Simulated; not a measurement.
# TiSi (model cell, started as CsCl type): following an unstable mode, part 2 of 2

Wanted: the energy along a soft mode of TiSi (model cell, started as CsCl type) and the structure at the end.

DFT PBEsol, scalar-relativistic, plane waves, PAW.

So far, highest frequency on the path or at a solved wavevector (cm⁻¹): step 2 (response at finite wavevector) 305. Also lowest frequency on the path (cm⁻¹): step 2 -194.

The structure was built from a prototype and need not be the compound's stable phase.

### 5. Energy along the mode, all amplitudes (two of the runs are shown above)

An imaginary frequency means negative curvature, so the energy should fall and then rise again as anharmonic terms take over.

This step gave:

| Quantity | Value |
| --- | --- |
| depth at the lowest point sampled | 127.2 meV/atom |
| largest atomic shift at that point | 0.6 Å |

Table of energy from the parent by largest atomic shift:

```csv
largest atomic shift (Å),energy from the parent (meV/atom)
0.000,0
0.040,-1.78
0.080,-7.03
0.140,-20.1
0.220,-42.8
0.320,-72.7
0.450,-106
0.600,-127
```

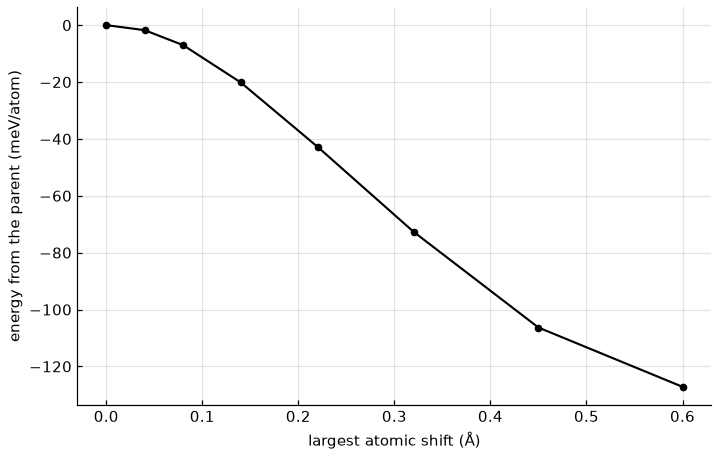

Energy from the parent against largest atomic shift.

Displacement at unit largest shift by atom:

```
atom  x (Å)   y (Å)   z (Å)   size
 Ti1  0.000   0.000   0.000  0.000
 Ti2  0.000  -0.652   0.652  0.922
 Ti3  0.000   0.000   0.000  0.000
 Ti4  0.000   0.652  -0.652  0.922
 Si5  0.000   0.000   0.000  0.000
 Si6  0.000  -0.707   0.707  1.000
 Si7  0.000   0.000   0.000  0.000
 Si8  0.000   0.707  -0.707  1.000
```

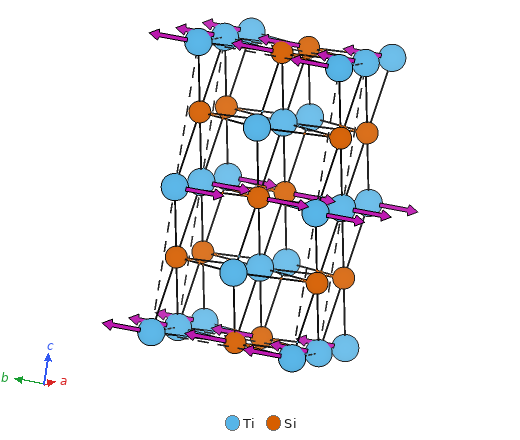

Displacement at unit largest shift as arrows, the longest 1.000 Å. 2×1×1 cells are drawn. Some periodic images of atoms are drawn too.

The lowest of the steps tried is the last one, at 0.6 Å, 127 meV/atom below the parent; the bottom of the well need not coincide with a step.

### 6. Relaxation from the frozen mode

Starting from the lowest point found, all atoms and the cell are let go, so that strain and other modes of the same symmetry can join in.

File input.yaml:

```yaml
crystal:
  lattice:
    - [3.0785452698, 0.0, 0.0]
    - [0.0, 3.0785452698, -3.0785452698]
    - [0.0, 6.1570905396, 6.1570905396]
  atoms:
    - { symbol: Ti, position: [0.0, 0.5, 0.25] }
    - { symbol: Ti, position: [0.0, -0.1271354108, 0.5] }
    - { symbol: Ti, position: [0.0, 0.5, 0.75] }
    - { symbol: Ti, position: [0.0, 0.1271354108, 0.0] }
    - { symbol: Si, position: [0.5, 0.0, 0.25] }
    - { symbol: Si, position: [0.5, 0.3621868345, 0.5] }
    - { symbol: Si, position: [0.5, 0.0, 0.75] }
    - { symbol: Si, position: [0.5, 0.6378131655, 0.0] }
kpoints:
  mp_grid: { grid: [10, 8, 4] }
hamiltonian:
  xc: pbesol
scf:
  occupations: { method: methfessel_paxton, width: 0.15 }
output:
  forces: true
  stress: true
  eigenvalues: true
relax:
  adjacent_minimum: "off"
  f_tol: 0.002
  max_steps: 120
  cell: { stress_tol: 0.03 }
```

The run is started by

```console
dft run input.yaml --threads 4 --pin off --max-ram 7168MiB --backend cpu --events-out ev --progress --plain --runs-dir out
```

Numbers of over 12 decimals in the logs are rounded to 6 here.

The program printed:

```text
[...]
Crystal: 8 atoms, lattice volume = 116.707 Å³
Basis set: ecut = 420 eV, 2253 PW (Γ), exchange–correlation on 48×60×120 points (8 copies of the dense FFT grid, shifted against one another)
Bands: 40, of which v1, the nominal top of the filled ones, is band 32 counted from 1 (31 counted from 0)
Symmetry: 8 space group operations
[...]
k-points: 90 of 320
[...]
SCF iter   1: F=—  HF=-12385.406969 eV  |F-HF|=—  |Δ(HF+E_count)|=         —  Δρ=5.37e-3  dr2=3.21e-2  ethr=1.77e-3  ⟨swp⟩=5.6  Hψ=14582  notcnv=0
[...]
SCF iter   7: F=-12385.398899 eV  HF=-12385.398899 eV  |F-HF|=1.92e-9  |Δ(HF+E_count)|=   2.97e-8  S|Δr|=    0.00e0  Δρ=1.74e-6  dr2=3.46e-9  ethr=1.56e-10  ⟨swp⟩=7.4  Hψ=12858  notcnv=0
SCF 1 converged in 7 iterations: F = -12385.398899 eV  dr2 = 3.46e-9
[...]
relax step   1: F+E_penalty+E_count = -12385.39889880 eV  Δ(F+E_penalty+E_count) = +0.000e0 eV  max|allowed force component| = 1.258e-1 eV/Å  Δτ_max = 0.0000 Å  P = -1.817 GPa  Ω = 116.707 Å³  (7 SCF iters, dr2 threshold 1.00e-7 eV, accepted)
Crystal: 8 atoms, lattice volume = 114.033 Å³
Basis set: ecut = 420 eV, 2231 PW (Γ), exchange–correlation on 48×60×120 points (8 copies of the dense FFT grid, shifted against one another)
[...]
SCF iter   6: F=-12385.671416 eV  HF=-12385.671416 eV  |F-HF|=3.77e-8  |Δ(HF+E_count)|=   7.30e-7  S|Δr|=    0.00e0  Δρ=1.10e-5  dr2=1.06e-7  ethr=1.25e-9  ⟨swp⟩=8.1  Hψ=16957  notcnv=0
SCF 2 converged in 6 iterations: F = -12385.671416 eV  dr2 = 1.06e-7
relax step   2: F+E_penalty+E_count = -12385.67141598 eV  Δ(F+E_penalty+E_count) = -2.725e-1 eV  max|allowed force component| = 9.200e-2 eV/Å  Δτ_max = 0.0812 Å  P = +0.049 GPa  Ω = 114.033 Å³  energy of the carried Pulay correction = +4.188e-4 eV  (6 SCF iters, dr2 threshold 8.00e-7 eV, accepted)
Crystal: 8 atoms, lattice volume = 112.744 Å³
Basis set: ecut = 420 eV, 2203 PW (Γ), exchange–correlation on 48×60×120 points (8 copies of the dense FFT grid, shifted against one another)
[...]
SCF iter   6: F=-12385.964228 eV  HF=-12385.964228 eV  |F-HF|=5.17e-8  |Δ(HF+E_count)|=   5.21e-7  S|Δr|=    0.00e0  Δρ=1.09e-5  dr2=1.15e-7  ethr=1.25e-9  ⟨swp⟩=8.3  Hψ=17122  notcnv=0
SCF 3 converged in 6 iterations: F = -12385.964228 eV  dr2 = 1.15e-7
relax step   3: F+E_penalty+E_count = -12385.96422843 eV  Δ(F+E_penalty+E_count) = -2.928e-1 eV  max|allowed force component| = 1.027e-1 eV/Å  Δτ_max = 0.0503 Å  P = +0.383 GPa  Ω = 112.744 Å³  energy of the carried Pulay correction = +6.243e-4 eV  (6 SCF iters, dr2 threshold 8.00e-7 eV, accepted)
[... from here on, the SCF cycles and remarks between the steps are left out ...]
relax step   4: F+E_penalty+E_count = -12385.89496847 eV  Δ(F+E_penalty+E_count) = +6.926e-2 eV  max|allowed force component| = 8.565e-2 eV/Å  Δτ_max = 0.0282 Å  P = +1.318 GPa  Ω = 111.761 Å³  energy of the carried Pulay correction = +7.824e-4 eV  (6 SCF iters, dr2 threshold 8.00e-7 eV, rejected (line search))
relax step   5: F+E_penalty+E_count = -12386.00942890 eV  Δ(F+E_penalty+E_count) = -4.520e-2 eV  max|allowed force component| = 3.954e-3 eV/Å  Δτ_max = 0.0122 Å  P = -0.974 GPa  Ω = 113.526 Å³  energy of the carried Pulay correction = +4.995e-4 eV  (9 SCF iters, accepted)
relax step   6: F+E_penalty+E_count = -12386.01246558 eV  Δ(F+E_penalty+E_count) = -3.037e-3 eV  max|allowed force component| = 4.703e-3 eV/Å  Δτ_max = 0.0017 Å  P = -0.169 GPa  Ω = 112.882 Å³  energy of the carried Pulay correction = +6.023e-4 eV  (4 SCF iters, dr2 threshold 8.00e-7 eV, accepted)
relax step   7: F+E_penalty+E_count = -12386.01258751 eV  Δ(F+E_penalty+E_count) = -1.219e-4 eV  max|allowed force component| = 1.687e-4 eV/Å  Δτ_max = 0.0005 Å  P = -0.004 GPa  Ω = 112.750 Å³  energy of the carried Pulay correction = +6.234e-4 eV  (3 SCF iters, dr2 threshold 1.41e-7 eV, accepted)
relax step   8: F+E_penalty+E_count = -12386.01259628 eV  Δ(F+E_penalty+E_count) = -8.768e-6 eV  max|allowed force component| = 3.094e-4 eV/Å  Δτ_max = 0.0001 Å  P = +0.004 GPa  Ω = 112.739 Å³  energy of the carried Pulay correction = +6.250e-4 eV  (4 SCF iters, dr2 threshold 5.99e-9 eV, accepted)
relax step   9: F+E_penalty+E_count = -12386.01411777 eV  Δ(F+E_penalty+E_count) = -1.521e-3 eV  max|allowed force component| = 3.693e-4 eV/Å  Δτ_max = 0.0000 Å  P = +0.050 GPa  Ω = 112.739 Å³  stress off target by 1.04e-1 GPa  SCF on the basis re-selected at this cell (its energy is not comparable with the rows above)  (6 SCF iters)
relax step  10: F+E_penalty+E_count = -12386.01412619 eV  Δ(F+E_penalty+E_count) = -8.423e-6 eV  max|allowed force component| = 1.660e-4 eV/Å  Δτ_max = 0.0001 Å  P = -0.001 GPa  Ω = 112.774 Å³  energy of the carried Pulay correction = -6.004e-6 eV  (3 SCF iters, dr2 threshold 2.72e-8 eV, accepted)
[...]
SCF iter   5: F=-12386.014132 eV  HF=-12386.014132 eV  |F-HF|=5.46e-12  |Δ(HF+E_count)|=  1.64e-11  S|Δr|=    0.00e0  Δρ=7.25e-8  dr2=5.55e-12  ethr=1.00e-12  ⟨swp⟩=5.4  Hψ=13942  notcnv=0
SCF 11 converged in 5 iterations: F = -12386.014132 eV  dr2 = 5.55e-12
relax step  11: F+E_penalty+E_count = -12386.01413153 eV  Δ(F+E_penalty+E_count) = -5.341e-6 eV  max|allowed force component| = 1.571e-4 eV/Å  Δτ_max = 0.0000 Å  P = -0.000 GPa  Ω = 112.774 Å³  stress off target by 1.68e-3 GPa  SCF on the basis re-selected at this cell (its energy is not comparable with the rows above)  (5 SCF iters)
[...]
SCF converged after 5 iterations
[...]
Free energy (F): -12386.014132 eV
[...]
Internal energy: -12386.014558 eV  (E = F + TS)
E sigma→0 (E₀):  -12386.014238 eV
Entropy (-TS):   0.000427 eV (0.053 meV/atom)
Fermi energy:    14.000825 eV
[...]
--- Forces (eV/Å), atoms counted from 1 ---
  atom   1  Ti     0.00000000     0.00000000     0.00000000
  atom   2  Ti     0.00000000    -0.00015713     0.00015713
  atom   3  Ti     0.00000000     0.00000000    -0.00000000
  atom   4  Ti     0.00000000     0.00015713    -0.00015713
  atom   5  Si    -0.00000000     0.00000000     0.00000000
  atom   6  Si     0.00000000     0.00014660    -0.00014660
  atom   7  Si    -0.00000000    -0.00000000     0.00000000
  atom   8  Si     0.00000000    -0.00014660     0.00014660
  max |Σ_I F_I| component: 7.89e-31 eV/Å
--- Stress (GPa, compression-positive) ---
        0.001047      -0.000000      -0.000000
        0.000000      -0.001138       0.000541
       -0.000000       0.000541      -0.001138
  P = ⅓ Tr σ = -0.0004 GPa (-0.004 kbar)
--- Band table (eV; the first three rows and the last of 90) ---
  k-point 0: bands = [... 28 lower, 12.4569, 13.0964, 13.2495, 13.3849, 14.7779, 14.9327, 15.6432, 15.7189, ... 4 higher]
  k-point 1: bands = [... 28 lower, 12.5983, 12.9995, 13.1903, 13.2531, 14.8669, 14.9941, 15.6350, 15.6798, ... 4 higher]
  k-point 2: bands = [... 28 lower, 12.8841, 12.8841, 13.1214, 13.1214, 15.0051, 15.0051, 15.6379, 15.6379, ... 4 higher]
  k-point 89: bands = [... 28 lower, 13.2498, 13.2498, 13.4838, 13.4838, 13.7175, 13.7175, 13.9317, 13.9317, ... 4 higher]
--- Relaxed structure (9 steps of the walk, 8 accepted, 2 SCFs on fresh bases) ---
  F+E_penalty+E_count = -12386.01413153 eV   max|allowed force component| = 1.571e-4 eV/Å   (the final SCF, on the basis selected at the relaxed cell)
  cell:  # Å, volume = 112.7737 Å³
    - [2.721830, 0, 0]
    - [0, 3.271323, -3.271323]
    - [0, 6.332765, 6.332765]
  atoms:
    - { symbol: Ti, position: [0, 0.5, 0.250000] }
    - { symbol: Ti, position: [0, -0.160473, 0.500000] }
    - { symbol: Ti, position: [0, 0.500000, 0.750000] }
    - { symbol: Ti, position: [0.0, 0.160473, 0.0] }
    - { symbol: Si, position: [0.5, 0.0, 0.25] }
    - { symbol: Si, position: [0.5, 0.337533, 0.500000] }
    - { symbol: Si, position: [0.5, 0.0, 0.750000] }
    - { symbol: Si, position: [0.5, 0.662467, 0.0] }
```

Wall time 62 s (4 threads of Arm Neoverse V2, shared host); peak memory 0.67 GiB; 4 min of CPU time.

Relaxation path:

```csv
step,energy less that of the first step (eV),largest force component (eV/Å),pressure (GPa),volume (Å³)
1,0.0000,0.1258,-1.82,116.71
2,-0.2725,0.0920,0.05,114.03
3,-0.5653,0.1027,0.38,112.74
4,-0.4961,0.0857,1.32,111.76
5,-0.6105,0.0040,-0.97,113.53
6,-0.6136,0.0047,-0.17,112.88
7,-0.6137,0.0002,0.00,112.75
8,-0.6137,0.0003,0.00,112.74
9*,-0.6152,0.0004,0.05,112.74
10,-0.6152,0.0002,0.00,112.77
11*,-0.6152,0.0002,0.00,112.77
```

Relaxation steps marked * repeat the geometry before them on a plane-wave basis chosen anew for their cell, so energy and pressure can jump there. Relaxation step 4 was tried and not accepted.

The run keeps the 8 symmetry operations that it works with, so distortions that break them were not tested.

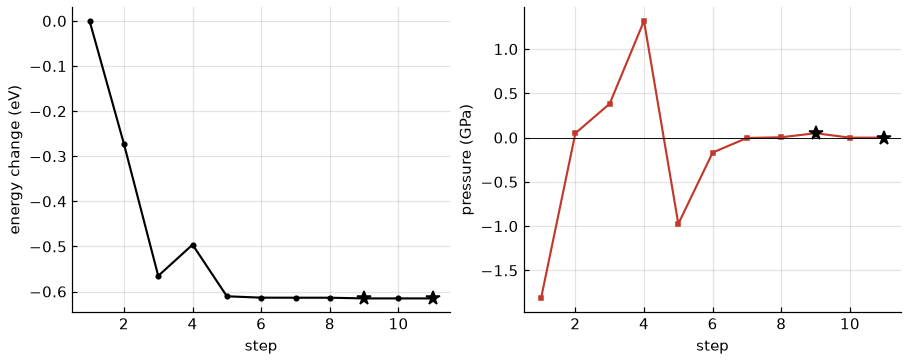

Energy and pressure along the relaxation. Stars mark steps on a basis chosen anew.

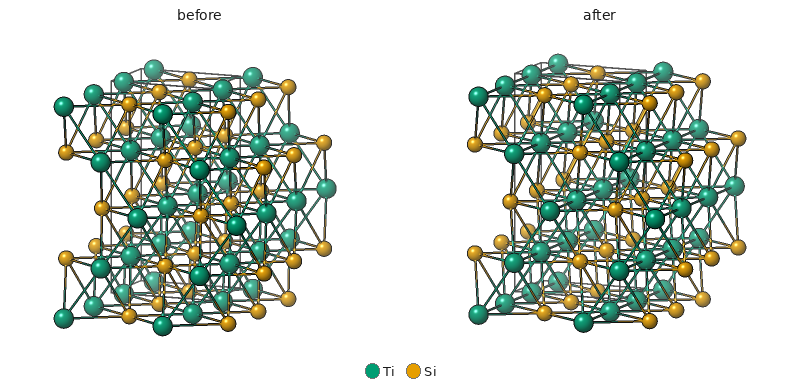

The structure before and after the relaxation, drawn at the same scale.

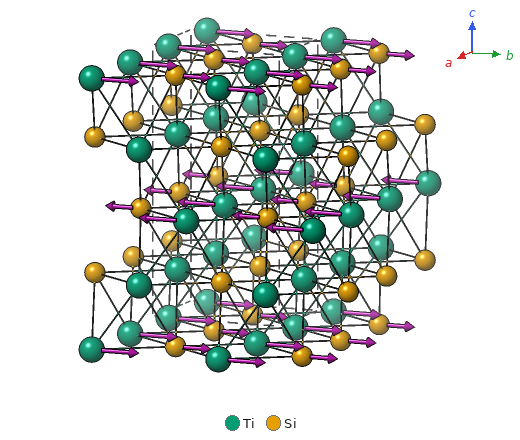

Displacements in the relaxation, exaggerated, measured against the changing cell; the longest in the cell stands for 0.15 Å. 3×2×1 cells are drawn. Some periodic images of atoms are drawn too.

```
     cell as run  before  after   change
           a (Å)   3.079  2.722  -11.6 %
           b (Å)   4.354  4.626   +6.3 %
           c (Å)   8.707  8.956   +2.9 %
volume (Å³/atom)   14.59  14.10   -3.4 %
```

The atoms that moved most (Å, as changes of fractional coordinates times the final cell):

```
atom     dx      dy      dz  length
 Ti2  0.000  -0.109   0.109   0.154
 Ti4  0.000   0.109  -0.109   0.154
 Si8  0.000   0.081  -0.081   0.114
 Si6  0.000  -0.081   0.081   0.114
```

Numbers from this step:

```yaml
pressure: -4.09e-4 GPa
volume_per_atom: 14.10 Å³
```

The distorted start has space group Pmma; the relaxation ends in Pmma.

### 7. Modes of the new phase, k-mesh 10×8×4

A relaxed structure may still be a saddle point, so its zone-centre modes are computed. No field response is asked, since the mesh shows no gap.

File input.yaml:

```yaml
crystal:
  lattice:
    - [2.7218302933, 0.0, 0.0]
    - [0.0, 3.2713226769, -3.2713226769]
    - [0.0, 6.332764718, 6.332764718]
  atoms:
    - { symbol: Ti, position: [0.0, 0.5, 0.25] }
    - { symbol: Ti, position: [0.0, -0.1604728824, 0.5] }
    - { symbol: Ti, position: [0.0, 0.5, 0.75] }
    - { symbol: Ti, position: [0.0, 0.1604728824, 0.0] }
    - { symbol: Si, position: [0.5, 0.0, 0.25] }
    - { symbol: Si, position: [0.5, 0.337533422, 0.5] }
    - { symbol: Si, position: [0.5, 0.0, 0.75] }
    - { symbol: Si, position: [0.5, 0.662466578, 0.0] }
kpoints:
  mp_grid: { grid: [10, 8, 4] }
hamiltonian:
  xc: pbesol
scf:
  occupations: { method: methfessel_paxton, width: 0.15 }
output:
  eigenvalues: true
phonons:
  method: dfpt
```

The program printed:

```text
zone centre: on kpoints.mp_grid the ground state, and the responses unless they are solved on pairs of k-points, stand on 108 of the mesh's 320 k-points, reduced under 2 symmetry operations, with k and −k counted as one. Each operation leaves every solved displacement unchanged or reverses it
[...]
Crystal: 8 atoms, lattice volume = 112.774 Å³
Basis set: ecut = 420 eV, 2199 PW (Γ), exchange–correlation on 40×64×120 points (8 copies of the dense FFT grid, shifted against one another)
Bands: 40, of which v1, the nominal top of the filled ones, is band 32 counted from 1 (31 counted from 0)
Symmetry: 8 space group operations
k-points: 108 of 320 (irreducible under 2 space group operations, time reversal used)
[...]
SCF iter   1: F=—  HF=-12386.023713 eV  |F-HF|=—  |Δ(HF+E_count)|=         —  Δρ=6.00e-3  dr2=3.70e-2  ethr=1.77e-3  ⟨swp⟩=5.9  Hψ=17648  notcnv=0
[...]
SCF iter   9: F=-12386.014132 eV  HF=-12386.014132 eV  |F-HF|=3.64e-12  |Δ(HF+E_count)|=  1.82e-11  S|Δr|=    0.00e0  Δρ=5.89e-8  dr2=3.12e-12  ethr=1.00e-12  ⟨swp⟩=7.4  Hψ=19263  notcnv=0
SCF 1 converged in 9 iterations: F = -12386.014132 eV  dr2 = 3.12e-12
[...]
DFPT response loops at Γ: preconditioner auto → Kerker (q_TF=auto, 2.482 Å⁻¹) (partly filled bands, converged f_vac=0.000); β = 1.00, the filter's whole step (`scf.mixing.beta` (0.50) is not read by the response loops under this deck's `scf.mixing.preconditioner`; to damp them name `kerker` or `kerker_dos`, under which they read `scf.mixing.beta`, and type it under 1.00, their step now; both keys bind the ground state too); Broyden in place of MSR1
SCF converged after 9 iterations
[...]
Free energy (F): -12386.014132 eV
[...]
Internal energy: -12386.014558 eV  (E = F + TS)
E sigma→0 (E₀):  -12386.014238 eV
Entropy (-TS):   0.000427 eV (0.053 meV/atom)
Fermi energy:    14.000825 eV
[...]
--- Band table (eV; the first three rows and the last of 108) ---
  k-point 0: bands = [... 28 lower, 12.4569, 13.0964, 13.2495, 13.3849, 14.7779, 14.9327, 15.6432, 15.7189, ... 4 higher]
  k-point 1: bands = [... 28 lower, 12.5983, 12.9995, 13.1903, 13.2531, 14.8669, 14.9941, 15.6350, 15.6798, ... 4 higher]
  k-point 2: bands = [... 28 lower, 12.8841, 12.8841, 13.1214, 13.1214, 15.0051, 15.0051, 15.6379, 15.6379, ... 4 higher]
  k-point 107: bands = [... 28 lower, 13.2498, 13.2498, 13.4838, 13.4838, 13.7175, 13.7175, 13.9317, 13.9317, ... 4 higher]
--- Phonons (Γ-DFPT): 10 representative perturbations + reference, on 108 of 320 k-points (Σ response iterations 30) ---
  k mesh reduced under 2 symmetry operations, with k and −k counted as one. Each operation leaves every solved displacement unchanged or reverses it
  ASR residual: 3.148e-5 → 0.000e0 eV/Å²; symmetrization residual: 3.181e-6 eV/Å²
  ASR residual per site (eV/Å²): 1.90e-5 3.15e-5 1.90e-5 3.15e-5 1.82e-5 9.81e-6 1.82e-5 9.81e-6
  Γ frequencies (cm⁻¹): -128.67 0.00 0.00 0.00 27.16 71.42 91.53 110.00 127.02 194.89 202.84 215.74 224.63 225.92 231.53 233.45 236.39 243.54 259.58 326.01 343.39 352.52 355.97 382.55
  non-analytic LO–TO correction: not included (Born effective charges unavailable; polar crystals: no LO–TO splitting at Γ)
```

Run time: 2.1 min. Hardware: 4 threads; peak memory 2 GiB.

This step gave:

```
sum-rule residual before enforcement                    : 3.15e-5 eV/Å²
point group                                             : mmm
highest optical mode at the zone centre (no LO-TO term) : 382.6 cm⁻¹
lowest optical zone-centre mode                         : -128.7 cm⁻¹
```

Patterns of degenerate modes are one choice out of their space. The modes at Γ (shares of kinetic energy by element, %) (negative means imaginary):

```csv
mode,frequency (cm⁻¹),symmetry,Ti %,Si %
1,-128.7,B3u,65,35
2,0.0,acoustic,63,37
3,0.0,acoustic,63,37
4,0.0,acoustic,63,37
5,27.2,B3g,90,10
6,71.4,Au,82,18
7,91.5,B2u,100,0
8,110.0,B1u,67,33
9,127.0,Ag,64,36
10,194.9,B3u,49,51
11,202.8,B2g,96,4
12,215.7,B2u,7,93
13,224.6,B3g,10,90
14,225.9,Au,18,82
15,231.5,B1u,50,50
16,233.4,B2u,31,69
17,236.4,B3u,37,63
18,243.5,B1u,55,45
19,259.6,B2g,4,96
20,326.0,B3u,40,60
21,343.4,B1u,28,72
22,352.5,B1u,37,63
23,356.0,Ag,36,64
24,382.6,B3u,46,54
```

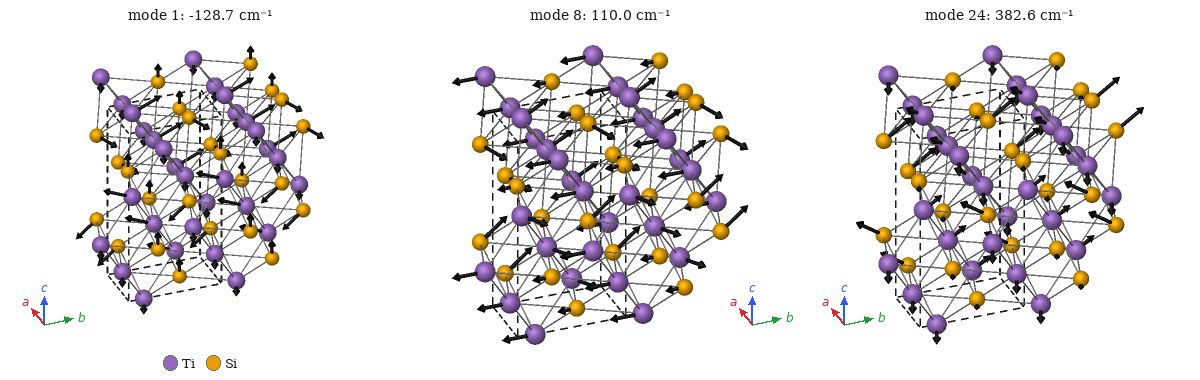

Displacement patterns of modes 1, 8 and 24 at Γ; arrows are exaggerated. 2×2×1 cells are drawn. Some periodic images of atoms are drawn too.

Before it was imposed, the acoustic sum rule was missed by 3.1e-5 eV/Å². Small misses are needed for a sound result but don't prove that mesh and cutoff are converged. The lowest optical mode is imaginary, 128.7i cm⁻¹, so the energy falls along it.

### 8. Outcome

```json
{
  "unstable mode of the parent": "q = (0, 0.25, 0.25), 194i cm⁻¹",
  "depth at the lowest point sampled": "127 meV/atom",
  "largest atomic shift at that point": "0.6 Å",
  "space group reached (within 0.01 Å)": "Pmma",
  "energy gained over the parent (first relaxation, on the mesh of the frozen mode)": "204 meV/atom",
  "volume per atom, phase reached": "14.1 Å³",
  "lowest optical zone-centre mode, phase reached": "-129 cm⁻¹",
  "highest optical mode at the zone centre (no LO-TO term), phase reached": "383 cm⁻¹"
}
```

In words: Along this mode the structure falls into Pmma, 204 meV/atom below the parent. At the parent's cell the well is 127.2 meV/atom deep on the steps tried, with its lowest point at a shift of 0.6 Å. That is the last step tried, so the steps alone don't bracket the bottom of the well. Relaxing atoms and cell changes the gain by +77.01 meV/atom against the lowest step (energies at zero smearing). The new phase still has an imaginary mode at the zone centre of its cell, so it is a saddle point on the way to a lower structure. Of the 4 patterns followed to their end from this parent, this one ends 66.0 meV/atom above the lowest, Cmmm. Each path keeps the symmetry of its pattern, so a lower phase may lie along a pattern not tried. With no gap, or one that is small against the smearing, the frequencies hang on the k mesh and the smearing, most of all near Kohn anomalies. The starting cell was built on a prototype and not taken from a measurement, so the phase need not exist.

[Logs are printed without paths, hosts, clocks, repeated set-up lines and the standing remarks that a program may print on its own settings, such as how far it seeks lower states.]

[Hosts, paths, dates, database ids (printed as entryN), source tags and the programs' standing remarks are cut or masked in the printed files.]
